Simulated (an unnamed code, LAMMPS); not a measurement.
# A ladder of settings on glassy 57SiO2-36ZnO-7P2O5 (mol %) (128 atoms), part 3 of 3

Aim: see how far forces, energy, pressure and gap of glassy 57SiO2-36ZnO-7P2O5 (mol %) (128 atoms) move when the settings change, and what each change costs. A setting counts as converged where the r.m.s. difference of forces stays under 1 % of the r.m.s. force.

unnamed code; Kohn-Sham DFT, PBE, PAW (set soft_2), plane waves.

The cell: 25 Si, 16 Zn, 6 P and 81 O. The quench rate of 25 K/ps far exceeds what a furnace or splat quench reaches. The network of bonds at the start is that of the classical potential that made the cell. Only the Γ point is sampled, in a cell whose shortest periodic width is 12 Å.

So far, gap on the k-mesh (eV): step 10 (the reference in detail) 2.46.

### 11. Structure statistics

Bonds and neighbours are counted at the geometry of the runs.

Density 3.05 g/cm³, 13.74 Å³ an atom.

Pair distribution functions g(r), in bins of 0.2 Å:

```tsv
r (Å)	total	O-O	O-Si	O-Zn	O-P	Si-Si	Si-Zn
1.40	0.20	0.00	0.16	0.00	2.65	0.00	0.00
1.60	3.64	0.00	11.81	0.00	12.20	0.00	0.00
1.80	0.53	0.00	1.26	1.40	0.00	0.00	0.00
2.00	0.87	0.00	0.00	5.48	0.00	0.00	0.00
2.20	0.18	0.00	0.00	1.13	0.00	0.00	0.00
2.40	0.43	0.92	0.00	0.38	0.00	0.00	0.00
2.60	1.64	3.98	0.00	0.24	0.00	0.00	0.24
2.80	0.60	1.30	0.05	0.14	0.00	0.00	0.22
3.00	0.68	0.89	0.00	0.36	0.00	2.20	1.71
3.20	1.00	0.77	0.33	0.42	0.29	5.15	3.38
3.40	0.96	0.97	0.75	1.08	0.75	0.40	1.98
3.60	0.95	0.69	1.39	1.20	1.00	0.00	0.54
3.80	1.06	0.83	1.72	1.09	1.60	0.00	0.23
4.00	1.13	0.68	1.98	1.15	1.89	0.55	0.54
4.20	1.25	0.69	1.95	1.61	2.05	0.88	0.80
4.40	1.05	0.73	1.11	1.70	0.90	1.84	1.44
4.60	1.05	0.97	0.95	1.25	1.02	1.38	1.17
4.80	1.01	1.35	0.69	0.78	0.87	1.27	0.91
5.00	1.10	1.52	0.59	0.80	1.04	1.34	0.77
5.20	0.98	1.32	0.63	0.64	0.75	1.06	0.71
5.40	0.93	1.13	0.72	0.74	0.83	1.00	1.02
5.60	0.91	0.97	0.89	0.86	0.64	0.79	1.01
5.80	0.99	0.91	1.00	0.98	0.73	1.13	1.46
```

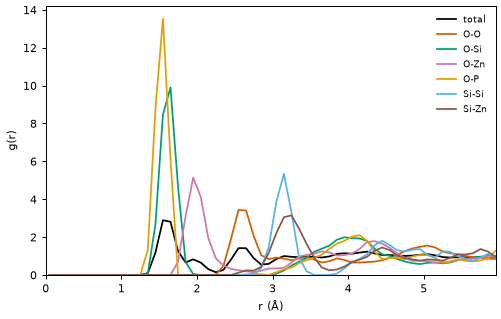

Pair distribution functions, lightly smoothed.

Bonds by pair of elements; cutoffs follow the first minimum of g(r), held within bounds set by covalent radii, and pairs that aren't listed don't count as bonded:

```tsv
pair A-B	cutoff (Å)	bonds	mean length (Å)	spread (Å)	shortest (Å)	B about A	A about B
O-Si	2.12	100	1.62	0.058	1.5	1.24	4
O-Zn	2.5	63	2.03	0.141	1.81	0.778	3.94
O-P	1.98	24	1.52	0.028	1.48	0.296	4
```

How many atoms have how many bonded neighbours:

```tsv
element	mean	2	3	4	5
O	2.31	57	23	1	0
P	4	0	0	6	0
Si	4	0	0	25	0
Zn	3.94	0	3	11	2
```

Bond angles, per cent of each kind in bins of 5°:

```tsv
angle (°)	O-Si-O	O-Zn-O	Si-O-Zn	O-P-O	Si-O-Si
65–70	0.0	1.1	0.0	0.0	0.0
70–75	0.0	2.1	0.0	0.0	0.0
75–80	0.0	1.1	0.0	0.0	0.0
80–85	0.0	3.2	0.0	0.0	0.0
85–90	0.0	8.4	4.3	0.0	0.0
90–95	0.0	13.7	2.2	0.0	0.0
95–100	4.7	9.5	2.2	0.0	0.0
100–105	20.7	6.3	4.3	8.3	0.0
105–110	35.3	11.6	6.5	47.2	0.0
110–115	24.0	11.6	15.2	41.7	0.0
115–120	8.7	5.3	6.5	0.0	0.0
120–125	5.3	7.4	4.3	2.8	0.0
125–130	0.7	4.2	21.7	0.0	2.9
130–135	0.7	5.3	6.5	0.0	0.0
135–140	0.0	1.1	4.3	0.0	17.6
140–145	0.0	2.1	2.2	0.0	5.9
145–150	0.0	1.1	10.9	0.0	14.7
150–155	0.0	1.1	4.3	0.0	20.6
155–160	0.0	0.0	2.2	0.0	5.9
160–165	0.0	2.1	0.0	0.0	17.6
165–170	0.0	1.1	2.2	0.0	8.8
170–175	0.0	0.0	0.0	0.0	2.9
175–180	0.0	1.1	0.0	0.0	2.9
```

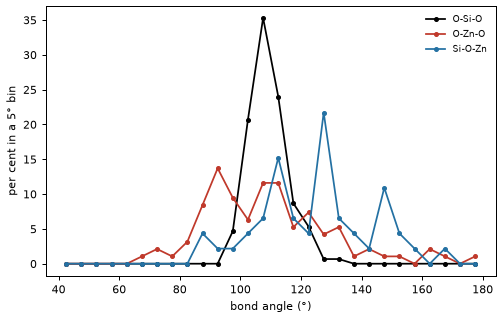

Distributions of the most common bond angles.

Bond angles (no mean is given where the spread exceeds 20°):

```tsv
angle	count	mean (°)	spread (°)
O-Si-O	150	109	6.1
O-Zn-O	95	-	-
Si-O-Zn	46	125	18.1
O-P-O	36	109	3.6
Si-O-Si	34	152	11.6
```

Oxygen atoms by the number of network formers (Si, P, Ge, B, Al, As, Ga) bound to them:

```tsv
network formers bound to O	O atoms	per cent
0	1	1.2
1	36	44.4
2	44	54.3
```

Network units: each former by its oxygen neighbours and how many of them bridge to another former:

```tsv
former	O neighbours	bridging O	atoms
Si	4	1	2
Si	4	2	1
Si	4	3	14
Si	4	4	8
P	4	0	1
P	4	1	1
P	4	2	3
P	4	3	1
```

Bond length by coordination (bonds to H left out):

```tsv
element	coordination	atoms	mean bond length (Å)
O	2	57	1.66
O	3	23	1.88
O	4	1	2.04
Zn	3	3	1.95
Zn	4	11	2.02
Zn	5	2	2.13
```

Rings of the network by King's shortest-path rule, up to 12 atoms, one path for each pair of neighbours; H, halogens, alkali and alkaline-earth atoms are left out, and the last column divides by all other atoms, bonded or not:

```tsv
ring size (atoms)	rings	per network atom
4	8	0.062
6	8	0.062
8	20	0.156
10	57	0.445
12	23	0.18
```

For some of the pairs, g(r) has its first main peak near 2.6 Å (O-O), 1.6 Å (O-Si), 2.0 Å (O-Zn), 1.5 Å (O-P), 3.1 Å (Si-Si) and 3.2 Å (Si-Zn). By these cutoffs 70 % of O atoms have 2, all P atoms have 4, all Si atoms have 4 and 69 % of Zn atoms have 4 bonded neighbours. The O-Si-O angle averages 109° with a spread of 6°. Counting bonds to Si and P alone, not to Zn, 54 % of the oxygens join two of these atoms and 44 % one; 1 % join none. The commonest Si unit has 4 oxygens, 3 of them shared with other formers (14 of 25 atoms). Rings of 10 atoms are the most common (49 % of those counted); sizes run from 4 to 12, where the search stops.

The surroundings of O93, picked at random, nearest first, numbered as they follow in the input and with coordinates relative to it.

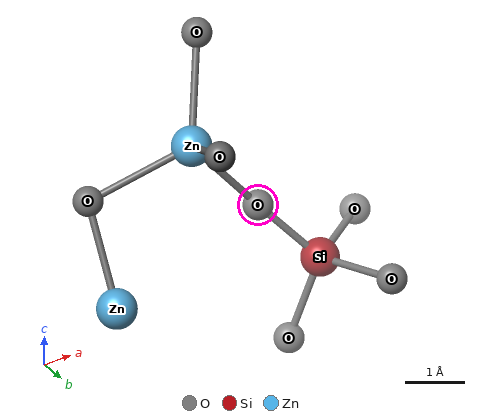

The atoms of the table, within 3.3 Å (arrows a, b, c point along x, y, z); some may hide others; the central atom is ringed.

```tsv
atom	x	y	z	distance (Å)	bonds	Löwdin charge (e)	Fx	Fy	Fz (eV/Å)
O93	0.00	0.00	0.00	0.00	2	-0.99	-0.86	-4.05	0.85
Si2	0.38	1.38	-0.45	1.50	4	1.71	-0.33	3.99	0.17
Zn39	-0.17	-1.85	0.27	1.88	4	1.52	0.07	0.32	-0.13
O72	0.47	2.34	0.98	2.58	2	-0.81	0.08	0.47	-0.63
O116	-0.75	2.17	-1.28	2.63	3	-1.01	-0.85	0.46	-0.07
O107	1.77	1.46	-1.30	2.64	2	-0.79	1.29	-0.07	0.82
O96	-1.83	-2.53	-0.65	3.19	3	-1.00	1.83	1.58	-0.52
O58	1.05	-2.88	-0.88	3.19	2	-0.96	0.84	2.45	0.72
Zn27	-1.94	-1.44	-2.19	3.26	3	1.51	-0.17	-0.21	-0.39
O85	0.43	-2.64	1.94	3.30	3	-0.99	-1.16	-2.03	-1.89
```

The column of bonds counts only the pairs O-Si within 2.12 Å, O-Zn within 2.50 Å, O-P within 1.98 Å; other neighbours, such as metal atoms beside each other in a compound, aren't counted, and periodic images can show an atom twice.

### 12. What came out

```yaml
free_energy_per_atom: -934.1816 eV/atom
pressure: 4.273 GPa
r_m_s_force_component: 1.331 eV/Å
spacing_of_highest_filled_and_lowest_empty_level: 2.459 eV
wall_time_of_the_6_dft_runs: 7.6 min
```

What this shows: No finished run tests a higher cutoff or a denser k-mesh on its own, so convergence there is open. Of the numerical variants, scf.occupations.method = "gaussian" and scf.occupations.width = 0.01 (1.0e-4 %) and cutoff 350 eV (0.77 %) stay within 1 % of the reference; cutoff 200 eV (43 %) lies over 1 %. Among the changes of functional, dispersion, potentials or spin set against this reference, functional r2SCAN (500 eV) moves the forces most, by 143 meV/Å r.m.s. (11 %).

The highest filled and lowest empty levels differ by 2.46 eV (at Γ alone); a semilocal functional tends to put such gaps too low. In a disordered cell it changes from sample to sample, and tail or defect levels can set it. By these cutoffs 70 % of O atoms have 2, all P atoms have 4, all Si atoms have 4 and 69 % of Zn atoms have 4 bonded neighbours.

**Limits.** The force components of 1.3 eV/Å r.m.s. reflect the temperature of the frame as well as the gap between the generating potential and DFT. The stress is far from hydrostatic: its diagonal is 3.7, 6.1, 3.1 GPa, compression counted positive. The pressure of 4.3 GPa is that of one thermal frame, in which the classical model's bond lengths enter as well as the volume, without the kinetic term.

Measured cost of this study's runs, whether or not they are used above (Zn16Si25P6O81, 128 atoms), on shared hosts:

| program | run | level | k-mesh | cutoff | hardware | runs | wall time |
| --- | --- | --- | --- | --- | --- | --- | --- |
| unnamed code | SCF and DOS | PBE | 1×1×1 | 420 eV | 4 threads of AMD EPYC 7R43 (Zen 3) | 2 | 63 to 76 s each |
| unnamed code | SCF and DOS | PBE | 1×1×1 | 350 eV | 4 threads of AMD EPYC 7R43 (Zen 3) | 1 | 50 s |
| unnamed code | SCF and DOS (altered settings) | PBE | 1×1×1 | 200 eV | 4 threads of AMD EPYC 7R43 (Zen 3) | 1 | 32 s |
| unnamed code | SCF and DOS | r2SCAN | 1×1×1 | 500 eV | 4 threads of AMD EPYC 7R43 (Zen 3) | 1 | 2.2 min |
| unnamed code | SCF and DOS | – | 1×1×1 | 420 eV | 4 threads of AMD EPYC 7R43 (Zen 3) | 1 | 99 s |

[Logs are printed without paths, hosts, clocks, repeated set-up lines and the standing remarks that a program may print on its own settings, such as how far it seeks lower states.]

[Hosts, paths, dates, database ids (printed as entryN), source tags and the programs' standing remarks are cut or masked in the printed files.]
